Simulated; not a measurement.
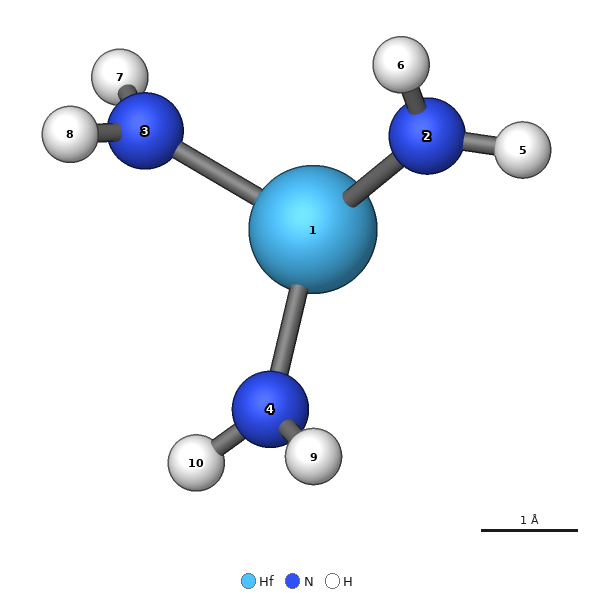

The structure as given in the input (ball-and-stick view, seen at a tilt; atoms are numbered from 1 in the order of the input). Sticks mark near contacts. Bond lengths as drawn: Hf–N 2.05 Å and H–N 1.01 Å.

## Geometry relaxation of HfN$_{3}$H$_{6}$

- system: HfN$_{3}$H$_{6}$, multiplicity 2
- method: wB97X-V/def2-SVP, UKS, core potentials def2-SVP

Figures and captions count atoms from 1; the log counts them from 0 in places.

**The input**
```yaml
basis:
  gaussian:
    orbitals: def2-SVP
crystal:
  periodic: [false, false, false]
  atoms:
    - {symbol: Hf, position_ang: [0.000170, -0.000190, 0.000180]}
    - {symbol: "N", position_ang: [-0.092830, -1.827950, 0.920030]}
    - {symbol: N, position_ang: [1.218200, -0.104950, -1.643110]}
    - {symbol: N, position_ang: [0.766900, 1.394050, 1.289870]}
    - {symbol: H, position_ang: [-0.819050, -2.103730, 1.566890]}
    - {symbol: H, position_ang: [0.512350, -2.620290, 0.761180]}
    - {symbol: H, position_ang: [0.933270, -0.115740, -2.611560]}
    - {symbol: H, position_ang: [2.228090, -0.081500, -1.605960]}
    - {symbol: H, position_ang: [0.882860, 1.300200, 2.288380]}
    - {symbol: H, position_ang: [1.166170, 2.276990, 1.002090]}
magnetization:
  spin_polarized: true
  initial_magnetization: 1
hamiltonian:
  xc: {name: wB97X-V}
relax: {}
```

Run as:
```bash
dft run input.yaml --threads 8 --pin off --max-ram 17400MiB --events-out events.jsonl --progress --plain --runs-dir runs
```

**Log**
```
The last accepted step is kept in runs//last_step.txt (removed where the run ends without a failure and the disk answers)
Functional definition: wB97X-V
  name "wB97X-V"
  parameter omega = 0.3/bohr
  parameter cx = 0.167
  parameter cx1 = 0.603
  parameter cx2 = 1.194
  parameter css0 = 0.556
  parameter css1 = -0.257
  parameter cos0 = 1.219
  parameter cos1 = -1.850
  parameter b = 6.0
  parameter c = 0.01
  exchange = spin_sum(e_x_unif_sr(omega)*poly(b97_u_x, 1 - cx, cx1, cx2)) + cx*exact_x_sr(omega) + exact_x_lr(omega)
  correlation = spin_sum(e_c_pw_same_spin*poly(b97_u_same, css0, css1))
      + integral(e_c_pw_opposite_spin*poly(b97_u_opposite, cos0, cos1)) + vv10(b, c)
1153 factors; integrals over basis functions are off by at most 4.4e-4 eV
305 factors; integrals over basis functions are off by at most 5.1e-6 eV
mean field evaluation 1: about -5856.3041 eV, gradient 5.6e1 eV
mean field evaluation 2: about -5851.6126 eV, gradient 6.6e1 eV
mean field evaluation 4: about -5870.1863 eV, gradient 1.8e0 eV
mean field evaluation 8: about -5870.2784 eV, gradient 1.6e-1 eV
mean field evaluation 16: about -5870.2795 eV, gradient 2.9e-3 eV
mean field -5870.27954431 eV, -215.7287942351 hartree, gradient 5.9e-5 eV, S^2 0.751280; 2 other end points of the search recorded, 0 dependent functions left out
the calculation of the forces begins
reference -5870.27954239 eV, -215.7287941644 hartree; 20, 19 occupied and 84, 85 virtual orbitals, 1153 factors
relax step   1: F+E_penalty+E_count = -5870.27954431 eV  Δ(F+E_penalty+E_count) = +0.000e0 eV  max|allowed force component| = 8.348e-1 eV/Å  Δτ_max = 0.0000 Å  (50 SCF iters, accepted)
these checks for a lower state are left out or cut short: starts, cluster_reference, orbital_swaps, neighbouring_geometries, increment
1153 factors; integrals over basis functions are off by at most 4.9e-4 eV
305 factors; integrals over basis functions are off by at most 5.1e-6 eV
mean field evaluation 32: about -5869.7297 eV, gradient 4.2e1 eV
mean field -5870.37858319 eV, -215.7324338468 hartree, gradient 1.4e-5 eV, S^2 0.751420; 0 other end points of the search recorded, 0 dependent functions left out
[... from here on the field's lines of each further geometry are left out, up to the last ...]
relax step   2: F+E_penalty+E_count = -5870.37858319 eV  Δ(F+E_penalty+E_count) = -9.904e-2 eV  max|allowed force component| = 6.670e-1 eV/Å  Δτ_max = 0.1939 Å  (45 SCF iters, accepted)
relax step   3: F+E_penalty+E_count = -5870.40553461 eV  Δ(F+E_penalty+E_count) = -2.695e-2 eV  max|allowed force component| = 1.082e0 eV/Å  Δτ_max = 0.1924 Å  (47 SCF iters, accepted)
relax step   4: F+E_penalty+E_count = -5870.49482258 eV  Δ(F+E_penalty+E_count) = -8.929e-2 eV  max|allowed force component| = 2.895e-1 eV/Å  Δτ_max = 0.2000 Å  (45 SCF iters, accepted)
relax step   5: F+E_penalty+E_count = -5870.53691358 eV  Δ(F+E_penalty+E_count) = -4.209e-2 eV  max|allowed force component| = 9.211e-2 eV/Å  Δτ_max = 0.2000 Å  (49 SCF iters, accepted)
relax step   6: F+E_penalty+E_count = -5870.55439643 eV  Δ(F+E_penalty+E_count) = -1.748e-2 eV  max|allowed force component| = 8.392e-2 eV/Å  Δτ_max = 0.2000 Å  (48 SCF iters, accepted)
relax step   7: F+E_penalty+E_count = -5870.56115489 eV  Δ(F+E_penalty+E_count) = -6.758e-3 eV  max|allowed force component| = 5.520e-2 eV/Å  Δτ_max = 0.1523 Å  (44 SCF iters, accepted)
relax step   8: F+E_penalty+E_count = -5870.53050346 eV  Δ(F+E_penalty+E_count) = +3.065e-2 eV  max|allowed force component| = 1.031e0 eV/Å  Δτ_max = 0.1951 Å  (42 SCF iters, rejected (line search))
relax step   9: F+E_penalty+E_count = -5870.56348781 eV  Δ(F+E_penalty+E_count) = -2.333e-3 eV  max|allowed force component| = 1.462e-2 eV/Å  Δτ_max = 0.0806 Å  (42 SCF iters, accepted)
relax step  10: F+E_penalty+E_count = -5870.56211061 eV  Δ(F+E_penalty+E_count) = +1.377e-3 eV  max|allowed force component| = 2.717e-1 eV/Å  Δτ_max = 0.0976 Å  (41 SCF iters, rejected (line search))
relax step  11: F+E_penalty+E_count = -5870.56422534 eV  Δ(F+E_penalty+E_count) = -7.375e-4 eV  max|allowed force component| = 5.865e-3 eV/Å  Δτ_max = 0.0488 Å  (41 SCF iters, accepted)
relax step  12: F+E_penalty+E_count = -5870.56441007 eV  Δ(F+E_penalty+E_count) = -1.847e-4 eV  max|allowed force component| = 7.772e-2 eV/Å  Δτ_max = 0.0492 Å  (41 SCF iters, accepted)
relax step  13: F+E_penalty+E_count = -5870.56451524 eV  Δ(F+E_penalty+E_count) = -1.052e-4 eV  max|allowed force component| = 2.738e-2 eV/Å  Δτ_max = 0.0108 Å  (40 SCF iters, accepted)
the calculation of the forces begins
reference -5870.56466398 eV, -215.7392721898 hartree; 20, 19 occupied and 84, 85 virtual orbitals, 1153 factors
relax step  14: F+E_penalty+E_count = -5870.56466630 eV  Δ(F+E_penalty+E_count) = -1.511e-4 eV  max|allowed force component| = 8.650e-4 eV/Å  Δτ_max = 0.0079 Å  (43 SCF iters, accepted)
1153 factors; integrals over basis functions are off by at most 4.8e-4 eV
305 factors; integrals over basis functions are off by at most 5.5e-6 eV
mean field evaluation 128: about -5870.5395 eV, gradient 8.8e-2 eV
```

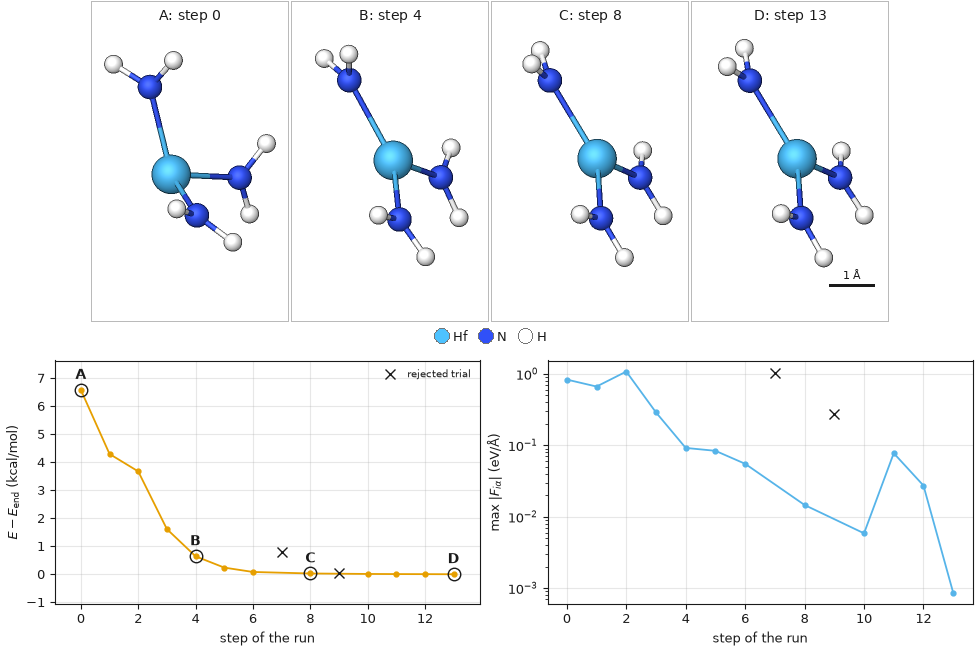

Frames of the relaxation (ball-and-stick view, seen at a tilt) above the curves, on which the letters mark them (the first geometry is step 0 here and step 1 in the log).

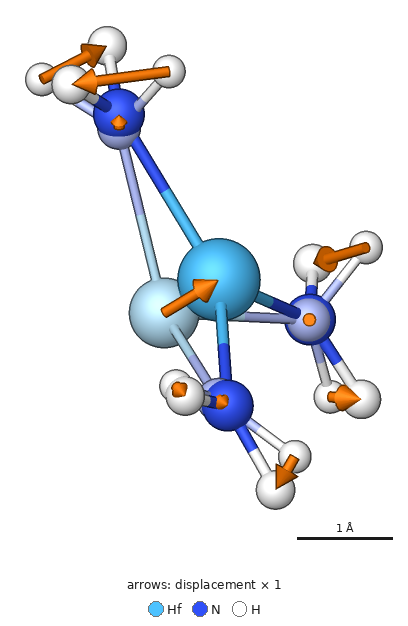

Start (faint) and end (solid) with the displacements as orange arrows, at true length (ball-and-stick view, seen at a tilt). The two geometries are laid on each other by the best rigid fit. After 13 geometry steps the energy has fallen by 6.58 kcal/mol. Largest force component: 0.83 eV/Å at the start, 0.00086 eV/Å at the end. The line search rejected the trial steps at points 7, 9 (counted from 0) and went back. The atom that moves furthest after the best rigid fit is H8 (1.07 Å). Largest moves by element: H 1.07 Å, Hf 0.73 Å, N 0.16 Å. Among the contacts that change: N2–H5 1.011 → 1.020 Å. Among the angles that change: N3–Hf1–N4 108.5° → 120.0°, N2–Hf1–N3 110.0° → 120.0°, Hf1–N3–H8 124.3° → 126.5°. (Atoms are counted from 1 in the order of the input.)

```
mean field -5870.56466630 eV, -215.7392722749 hartree, gradient 1.8e-5 eV, S^2 0.751741; 1 other end points of the search recorded, 0 dependent functions left out
the calculation of the forces begins
reference -5870.56466398 eV, -215.7392721898 hartree; 20, 19 occupied and 84, 85 virtual orbitals, 1153 factors
Total energy: -5870.56466398 eV, -215.7392721898 hartree
Atom 0 at     0.680271    -0.188448     0.196735 Å, force     0.000056     0.000092    -0.000255 eV/Å
Atom 1 at    -0.168660    -1.908725     0.905599 Å, force    -0.000611     0.000150     0.000230 eV/Å
Atom 2 at     1.364383    -0.103614    -1.728725 Å, force    -0.000435     0.000012     0.000394 eV/Å
Atom 3 at     0.843756     1.447264     1.413395 Å, force    -0.000384    -0.000084     0.000230 eV/Å
Atom 4 at    -0.551644    -2.056914     1.839813 Å, force     0.000729    -0.000240     0.000194 eV/Å
Atom 5 at    -0.290929    -2.782505     0.392843 Å, force    -0.000134     0.000187    -0.000402 eV/Å
Atom 6 at     1.322101    -0.851128    -2.422137 Å, force     0.000865     0.000119     0.000176 eV/Å
Atom 7 at     1.812808     0.694458    -2.179699 Å, force    -0.000487    -0.000175    -0.000386 eV/Å
Atom 8 at     0.547760     1.511376     2.387906 Å, force    -0.000347     0.000209    -0.000175 eV/Å
Atom 9 at     1.236283     2.355126     1.162260 Å, force     0.000748    -0.000270    -0.000007 eV/Å
Dipole moment:    -0.000618     0.000184    -0.000069 e Å
```

**Trajectory as extended XYZ (Å, eV, eV/Å), 14 frames, from step=1 to step=14**
```
10
Properties=species:S:1:pos:R:3:forces:R:3 step=1 energy=-5870.27954
Hf    0.0002   -0.0002    0.0002    0.8348  -0.3226   0.0699
N    -0.0928   -1.8279    0.9200   -0.1571   0.7657  -0.3742
N     1.2182   -0.1050   -1.6431   -0.5695   0.1483   0.6111
N     0.7669    1.3941    1.2899   -0.5295  -0.4411  -0.3900
H    -0.8190   -2.1037    1.5669   -0.3172  -0.1511   0.3763
H     0.5123   -2.6203    0.7612    0.2265  -0.3458  -0.0686
H     0.9333   -0.1157   -2.6116   -0.1421  -0.0534  -0.5443
H     2.2281   -0.0815   -1.6060    0.3979   0.0315  -0.0020
H     0.8829    1.3002    2.2884    0.0824  -0.0054   0.4268
H     1.1662    2.2770    1.0021    0.1739   0.3738  -0.1051
10
Properties=species:S:1:pos:R:3:forces:R:3 step=2 energy=-5870.37858
Hf    0.1450   -0.0464    0.0008    0.1669   0.0608   0.2322
N    -0.1344   -1.8533    0.9070   -0.4031  -0.1717   0.5366
N     1.2653   -0.0527   -1.7013   -0.1011  -0.1629  -0.6274
N     0.7331    1.3940    1.3271   -0.1229  -0.1656  -0.1567
H    -0.7798   -2.0049    1.7108    0.5644   0.0262  -0.6670
H     0.3790   -2.7197    0.7226   -0.2378   0.0921   0.1064
H     0.9290   -0.2480   -2.6622    0.2975   0.1334   0.5833
H     2.2818    0.0663   -1.7195   -0.1808   0.0168  -0.1390
H     0.8560    1.2875    2.3310   -0.0138   0.0661   0.1110
H     1.1212    2.2942    1.0517    0.0306   0.1047   0.0205
10
Properties=species:S:1:pos:R:3:forces:R:3 step=3 energy=-5870.40553
Hf    0.2719   -0.0844    0.0438    0.2372  -0.0305   0.1987
N    -0.1012   -1.8750    0.9541   -0.1142  -1.0816  -0.0856
N     1.3003   -0.1078   -1.7239    0.5726   0.2513  -0.5191
N     0.7778    1.4052    1.3483   -0.1186   0.0884   0.3781
H    -0.7705   -2.0018    1.7329    0.4143   0.0222  -0.3800
H     0.2303   -2.8242    0.6598   -0.4019   1.0294   0.3917
H     0.9136   -0.2861   -2.6645    0.2419   0.0372   0.4285
H     2.2942    0.1833   -1.8309   -0.8506  -0.2644   0.0048
H     0.7737    1.3749    2.3777    0.0122   0.0201  -0.4542
H     1.1061    2.3328    1.0707    0.0071  -0.0721   0.0372
10
Properties=species:S:1:pos:R:3:forces:R:3 step=4 energy=-5870.49482
Hf    0.4540   -0.1282    0.1138    0.1079  -0.0594   0.0525
N    -0.1301   -1.9237    0.9228    0.0058  -0.1155  -0.0150
N     1.3277   -0.0927   -1.7455    0.1055   0.0784  -0.0923
N     0.7725    1.4520    1.3851   -0.0356  -0.1086  -0.0090
H    -0.7319   -2.0066    1.7488    0.1352  -0.0519  -0.1369
H     0.1143   -2.8722    0.6150   -0.1477   0.2895   0.1035
H     0.8971   -0.3696   -2.6337    0.1263   0.0198   0.1723
H     2.2787    0.2397   -1.9431   -0.2811  -0.0804  -0.0130
H     0.7026    1.4457    2.4056   -0.0032   0.0680  -0.1394
H     1.1111    2.3726    1.0993   -0.0130  -0.0400   0.0773
10
Properties=species:S:1:pos:R:3:forces:R:3 step=5 energy=-5870.53691
Hf    0.5937   -0.1607    0.1582    0.0323  -0.0083   0.0436
N    -0.1308   -1.9194    0.9209   -0.0028  -0.0507  -0.0357
N     1.3503   -0.0919   -1.7495    0.0174   0.0042  -0.0198
N     0.7833    1.4558    1.4040    0.0300  -0.0246  -0.0410
H    -0.6405   -2.0220    1.8001    0.0217   0.0104  -0.0128
H    -0.0560   -2.8529    0.5120   -0.0230   0.0835   0.0083
H     0.9436   -0.5331   -2.5772    0.0457   0.0078   0.0673
H     2.2099    0.3752   -2.0459   -0.0921  -0.0113   0.0093
H     0.5971    1.4937    2.4065   -0.0279  -0.0246  -0.0035
H     1.1455    2.3721    1.1389   -0.0013   0.0135  -0.0157
10
Properties=species:S:1:pos:R:3:forces:R:3 step=6 energy=-5870.55440
Hf    0.6829   -0.1914    0.1934   -0.0177  -0.0045  -0.0208
N    -0.1479   -1.9183    0.9140    0.0612   0.0839  -0.0070
N     1.3622   -0.0966   -1.7373   -0.0258  -0.0323   0.0639
N     0.8132    1.4530    1.4037    0.0064  -0.0582  -0.0253
H    -0.5706   -2.0365    1.8352   -0.0191  -0.0384  -0.0099
H    -0.1928   -2.8191    0.4386   -0.0336  -0.0292   0.0096
H     1.0454   -0.6759   -2.5162    0.0550   0.0293   0.0050
H     2.0883    0.5278   -2.0899   -0.0324  -0.0061  -0.0442
H     0.5484    1.5019    2.3877    0.0041   0.0253   0.0092
H     1.1670    2.3720    1.1388    0.0019   0.0302   0.0194
10
Properties=species:S:1:pos:R:3:forces:R:3 step=7 energy=-5870.56116
Hf    0.6727   -0.1851    0.1889    0.0139  -0.0028   0.0262
N    -0.1460   -1.9117    0.9140   -0.0541  -0.0534   0.0021
N     1.3663   -0.1040   -1.7331    0.0139   0.0160  -0.0552
N     0.8282    1.4475    1.4098   -0.0028   0.0352   0.0111
H    -0.5682   -2.0414    1.8344    0.0152   0.0118  -0.0013
H    -0.2390   -2.8008    0.4210    0.0144   0.0179  -0.0020
H     1.1626   -0.7669   -2.4821    0.0104  -0.0090   0.0167
H     1.9765    0.6117   -2.1302   -0.0191  -0.0017   0.0107
H     0.5599    1.4987    2.3933    0.0034  -0.0081  -0.0067
H     1.1832    2.3689    1.1521    0.0047  -0.0060  -0.0014
10
Properties=species:S:1:pos:R:3:forces:R:3 step=8 energy=-5870.53050 accepted=F
Hf    0.6567   -0.1792    0.1880   -0.0201   0.0378  -0.0102
N    -0.1952   -1.8961    0.8941   -0.0264  -0.2704   0.1321
N     1.3530   -0.0986   -1.7313    0.3720  -0.1638  -1.0309
N     0.8317    1.4507    1.4094    0.0570   0.0953   0.0713
H    -0.5543   -2.0577    1.8391    0.0259   0.0732  -0.1230
H    -0.2621   -2.7942    0.4070   -0.0052   0.1448   0.0144
H     1.3146   -0.8788   -2.4322    0.0948   0.9734   0.7156
H     1.8441    0.7101   -2.1703   -0.4499  -0.8094   0.2874
H     0.5830    1.4985    2.3990   -0.0168  -0.0216  -0.0398
H     1.2247    2.3620    1.1654   -0.0315  -0.0592  -0.0170
10
Properties=species:S:1:pos:R:3:forces:R:3 step=9 energy=-5870.56349
Hf    0.6832   -0.1894    0.1955   -0.0023   0.0028  -0.0044
N    -0.1611   -1.9108    0.9090    0.0071   0.0101  -0.0026
N     1.3655   -0.1031   -1.7318   -0.0047  -0.0015   0.0146
N     0.8348    1.4489    1.4110    0.0029  -0.0100  -0.0050
H    -0.5678   -2.0466    1.8350   -0.0011  -0.0009   0.0001
H    -0.2551   -2.7962    0.4107   -0.0025  -0.0006  -0.0032
H     1.2259   -0.8066   -2.4577    0.0070  -0.0045   0.0029
H     1.9096    0.6517   -2.1508   -0.0073   0.0041  -0.0011
H     0.5605    1.5025    2.3925   -0.0009   0.0001   0.0004
H     1.2007    2.3664    1.1548    0.0018   0.0005  -0.0017
10
Properties=species:S:1:pos:R:3:forces:R:3 step=10 energy=-5870.56211 accepted=F
Hf    0.6918   -0.1924    0.2008    0.0081  -0.0062  -0.0076
N    -0.1601   -1.9126    0.9092   -0.0135   0.0267  -0.0238
N     1.3675   -0.1051   -1.7283    0.0845   0.0498  -0.2247
N     0.8497    1.4465    1.4148   -0.0178  -0.0093  -0.0062
H    -0.5727   -2.0490    1.8324    0.0088  -0.0118   0.0042
H    -0.2824   -2.7861    0.3956    0.0072   0.0019   0.0134
H     1.3007   -0.8518   -2.4291    0.0442   0.2201   0.1471
H     1.8272    0.6976   -2.1756   -0.1354  -0.2717   0.0952
H     0.5587    1.5063    2.3912    0.0067   0.0026  -0.0009
H     1.2157    2.3634    1.1569    0.0072  -0.0021   0.0033
10
Properties=species:S:1:pos:R:3:forces:R:3 step=11 energy=-5870.56423
Hf    0.6798   -0.1881    0.1950    0.0011  -0.0009   0.0008
N    -0.1636   -1.9096    0.9077   -0.0035  -0.0002  -0.0022
N     1.3646   -0.1033   -1.7305    0.0002  -0.0001  -0.0013
N     0.8391    1.4477    1.4121    0.0001   0.0011   0.0003
H    -0.5639   -2.0492    1.8359    0.0014  -0.0010   0.0005
H    -0.2680   -2.7908    0.4039    0.0000   0.0013  -0.0003
H     1.2671   -0.8279   -2.4426    0.0048   0.0004   0.0035
H     1.8691    0.6715   -2.1625   -0.0059  -0.0004  -0.0006
H     0.5587    1.5042    2.3917    0.0001   0.0005  -0.0007
H     1.2133    2.3623    1.1574    0.0015  -0.0008   0.0000
10
Properties=species:S:1:pos:R:3:forces:R:3 step=12 energy=-5870.56441
Hf    0.6765   -0.1870    0.1950   -0.0014   0.0000  -0.0005
N    -0.1705   -1.9077    0.9049    0.0028  -0.0076   0.0066
N     1.3636   -0.1034   -1.7292    0.0279   0.0016  -0.0777
N     0.8413    1.4477    1.4125    0.0059   0.0053   0.0031
H    -0.5575   -2.0536    1.8379   -0.0001   0.0001  -0.0057
H    -0.2796   -2.7864    0.3975   -0.0035   0.0037   0.0007
H     1.3092   -0.8484   -2.4272    0.0115   0.0696   0.0500
H     1.8279    0.6911   -2.1746   -0.0383  -0.0706   0.0240
H     0.5559    1.5071    2.3905   -0.0017   0.0023  -0.0022
H     1.2294    2.3575    1.1607   -0.0031  -0.0043   0.0017
10
Properties=species:S:1:pos:R:3:forces:R:3 step=13 energy=-5870.56452
Hf    0.6812   -0.1888    0.1969    0.0103  -0.0030   0.0005
N    -0.1641   -1.9103    0.9071   -0.0191  -0.0009  -0.0026
N     1.3662   -0.1043   -1.7283    0.0003   0.0008  -0.0266
N     0.8466    1.4463    1.4141   -0.0107   0.0063  -0.0004
H    -0.5585   -2.0539    1.8374    0.0084  -0.0020  -0.0025
H    -0.2884   -2.7838    0.3941    0.0061   0.0040   0.0046
H     1.3149   -0.8494   -2.4247    0.0081   0.0274   0.0193
H     1.8178    0.6936   -2.1778   -0.0109  -0.0274   0.0074
H     0.5512    1.5095    2.3889    0.0041  -0.0004  -0.0017
H     1.2291    2.3578    1.1603    0.0034  -0.0048   0.0021
10
Properties=species:S:1:pos:R:3:forces:R:3 step=14 energy=-5870.56467
Hf    0.6803   -0.1884    0.1967    0.0001   0.0001  -0.0003
N    -0.1687   -1.9087    0.9056   -0.0006   0.0001   0.0002
N     1.3644   -0.1036   -1.7287   -0.0004   0.0000   0.0004
N     0.8438    1.4473    1.4134   -0.0004  -0.0001   0.0002
H    -0.5516   -2.0569    1.8398    0.0007  -0.0002   0.0002
H    -0.2909   -2.7825    0.3928   -0.0001   0.0002  -0.0004
H     1.3221   -0.8511   -2.4221    0.0009   0.0001   0.0002
H     1.8128    0.6945   -2.1797   -0.0005  -0.0002  -0.0004
H     0.5478    1.5114    2.3879   -0.0003   0.0002  -0.0002
H     1.2363    2.3551    1.1623    0.0007  -0.0003   0.0000
```

**Key numbers**

```tsv
quantity	value
outcome	converged
total energy	−215.739272 hartree
basis functions	104
largest force	0.001 eV/Å
⟨S²⟩	0.752
SCF solution under orbital rotations	stable
dipole moment	0.00 D
hardware	8 threads of Arm Neoverse V1, 24 GiB of memory available, shared host
wall time	65 s (CPU time 8.1 min)
peak memory	0.51 GiB
```
